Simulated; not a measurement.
The neutral californium atom in the configuration [Rn] 5f9 6d1 7s2 (open shells shared over both j by 2j + 1). Method: Dirac Kohn-Sham, PBE, spin-unpolarised, spherical densities, point nucleus; computed with the in-house radial solver.

```
Z 98
configuration [Rn] 5f9 6d1 7s2
relativity Dirac
functional pbe,pbe
spin unpolarised
j_filling average
nucleus point
c 137.035999084
```

The run was one of a batch (task.json lists them), launched with:
```bash
python run_ks.py task.json out
```

Wanted: the number of electrons inside radius r (solid) and the radial density 4πr²ρ (dashed).

The count levels off at 98 electrons. Half of them lie within 0.332 bohr, 90 % within 1.41 bohr and 99 % within 4.02 bohr. The radial density has minima at 0.0165, 0.0675 and 0.189 bohr, where the count stands at 2.1, 10.8 and 30.3; these part the shells that the density resolves.

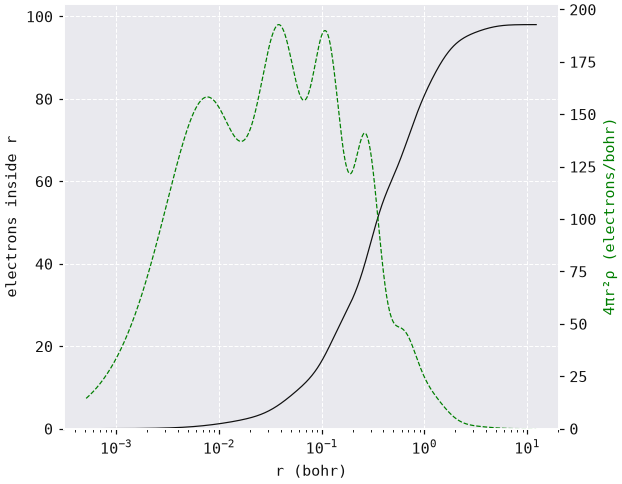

The run behind this took 0.22 s (wall time) on one thread of AMD EPYC 7R43. The host was shared, so the time is rough.
